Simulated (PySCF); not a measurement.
# [CHO2]− (formate(1-)) at 4 levels

We compute a comparison of 4 runs (RPA/STO-6G, CCSDT(Q)/STO-6G, QCISD(T)/STO-6G, FCI/STO-6G) of [CHO2]− (formate(1-)). 

The results are computed with PySCF 2.14.0.

## (1) The structure to begin with

[CHO2]−: 4 atoms, total charge -1, spin state singlet. SMILES: `O=C[O-]`. The start is not the relaxed shape.

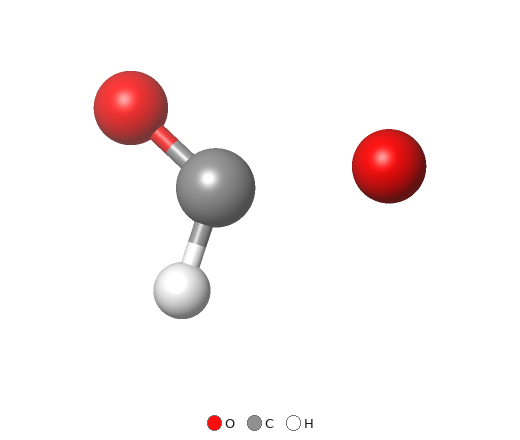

The structure, seen from a chosen angle (oxygen red, carbon grey, hydrogen white).

## (2) The energy at RPA/STO-6G (run 1)

job.py reads:

```python
from pyscf import gto, scf
from pyscf.gw.rpa import RPA

mol = gto.M(
    atom='''
O     -1.771401     0.042100     0.623570
C     -0.008510    -0.020630     0.007780
O      0.790720    -0.973690    -0.058790
H      0.401570     0.973130    -0.367300
''',
    max_memory=1860,
    charge=-1,
    basis='sto-6g',
    verbose=3,
)

mf = scf.RHF(mol)
mf.conv_tol = 1e-10
mf.kernel()
if not mf.converged:
    mf = mf.newton().run(mf.mo_coeff, mf.mo_occ)

rpa = RPA(mf, frozen=3)
rpa.kernel()
e_exx = mf.e_tot
e_tot = e_exx + rpa.e_corr
print('Final energy', e_tot)
```

Run with:

```
$ OMP_NUM_THREADS=1 python job.py
```

The program printed:

```text
converged SCF energy = -187.120961760171

WARN: Even tempered Gaussians are generated as DF auxbasis for  H C O

E(RPA) = -187.272742747084  E_corr = -0.152923278574256  E_hf = -187.11981946851
Final energy -187.2738850387457
```

Run time: 0.48 s. Hardware: 1 thread of AMD EPYC 9R45 (Zen 5), shared host; peak memory 0.12 GiB.

## (3) The energy at CCSDT(Q)/STO-6G (run 2)

run.py reads:

```python
from pyscf import gto, cc

mol = gto.M(
    atom=[
    ('O', (-1.771401, 0.042100, 0.623570)),
    ('C', (-0.008510, -0.020630, 0.007780)),
    ('O', (0.790720, -0.973690, -0.058790)),
    ('H', (0.401570, 0.973130, -0.367300)),
],
    verbose=3,
    charge=-1,
    max_memory=1860,
    basis='sto-6g',
)

mf = mol.RHF()
mf.conv_tol = 1e-10
mf.kernel()
if not mf.converged:
    mf = mf.newton().run(mf.mo_coeff, mf.mo_occ)

mycc = cc.CCSDT(mf, frozen=3)
mycc.kernel()
e_bracket, e_q = mycc.ccsdt_q()
e_final = mycc.e_tot + e_q
print(f'total energy: {e_final:.8f} hartree')
```

Run with:

```
$ OMP_NUM_THREADS=1 python run.py
```

The program printed:

```text
converged SCF energy = -187.120961760171
_make_eris_incore_RCCSDT

WARN: A large `blksize` is being used, which may cause large memory consumption
      for storing contraction intermediates. If memory is sufficient, consider using
      `pyscf.cc.rccsdt_highm.RCCSDT` instead.

RCCSDT converged
E(RCCSDT) = -187.3124561167106   E_corr = -0.1914943565391836
E_corr(same-spin) = -0.0318758870883915
E_corr(oppo-spin) = -0.159618469450792
_make_eris_incore_RCCSDT
total energy: -187.31471616 hartree
```

It took 1.6 s on 1 thread of AMD EPYC 9R45 (Zen 5), shared host; peak memory 0.12 GiB.

Run 3 isn't shown in full; the table further down has it.

## (4) The energy at FCI/STO-6G (run 4)

input.xyz reads:

```xyz
4
CHO2
O     -1.771401     0.042100     0.623570
C     -0.008510    -0.020630     0.007780
O      0.790720    -0.973690    -0.058790
H      0.401570     0.973130    -0.367300
```

input.py reads:

```python
from pyscf import gto, mcscf
from pyscf import fci

mol = gto.Mole()
mol.atom = 'input.xyz'
mol.verbose = 4
mol.max_memory = 1860
mol.spin = 0
mol.basis = 'sto-6g'
mol.charge = -1
mol.build()

myscf = mol.RHF()
myscf.conv_tol = 1e-10
myscf.kernel()
if not myscf.converged:
    myscf = myscf.newton().run(myscf.mo_coeff, myscf.mo_occ)

cas = mcscf.CASCI(myscf, myscf.mo_coeff.shape[-1] - 3, (mol.nelec[0] - 3, mol.nelec[1] - 3))  # full CI above the frozen core
cas.fcisolver = fci.direct_spin0.FCI(mol)  # even spin states alone
cas.kernel()
print('<S^2> = %.4f' % cas.fcisolver.spin_square(cas.ci, cas.ncas, cas.nelecas)[0])
etot = cas.e_tot
print('Final energy', etot)
```

Run with:

```
$ OMP_NUM_THREADS=1 python input.py
```

The program printed:

```text
PySCF version 2.14.0

[... 66 lines left out ...]
converged SCF energy = -187.120961760171
[... 1 line left out ...]
******** <class 'pyscf.mcscf.casci.CASCI'> ********
CAS (9e+9e, 13o), ncore = 3, nvir = 0
natorb = False
canonicalization = True
sorting_mo_energy = False
******** <class 'pyscf.fci.direct_spin0.FCISolver'> ********
max. cycles = 100
conv_tol = 1e-10
davidson only = False
linear dependence = 1e-14
level shift = 0.001
max iter space = 12
nroots = 1
pspace_size = 400
spin = None
Density matrix diagonal elements [1.99290959 1.99545208 1.980419   1.9760767  1.97155394 1.92101031
 1.99089011 1.743839   1.81663826 0.33309153 0.21299199 0.03704887
 0.02807863]
CASCI converged
CASCI E = -187.312685264182  E(CI) = -65.2111227588601  S^2 = 0.0000000
<S^2> = 0.0000
Final energy -187.31268526418154
```

It took 3.6 s on 1 thread of AMD EPYC 9R45 (Zen 5), shared host; peak memory 0.23 GiB.

## (5) Overview of the runs

```
run            level  energy (Eh)  HOMO energy (eV)  LUMO energy (eV)  HOMO–LUMO gap (eV)  wall time
  1       RPA/STO-6G  -187.273885              1.75             16.60               14.85     0.48 s
  2  CCSDT(Q)/STO-6G  -187.314716              1.75             16.60               14.85      1.6 s
  3  QCISD(T)/STO-6G  -187.313201              1.75             16.60               14.85     0.48 s
  4       FCI/STO-6G  -187.312685              1.75             16.60               14.85      3.6 s
```

## (6) Results

```
                                          quantity          value
                               run 4: total energy  -187.31269 Eh
        run 4: HOMO energy (Hartree–Fock orbitals)        1.75 eV
        run 4: LUMO energy (Hartree–Fock orbitals)       16.60 eV
      run 4: HOMO–LUMO gap (Hartree–Fock orbitals)       14.85 eV
run 4: correlation energy (3 core orbitals frozen)     -191.7 mEh
```

Against full CI in this basis: CCSDT(Q) -2.0 mEh; QCISD(T) -0.5 mEh. All runs together took 6.2 s, the longest 3.6 s.
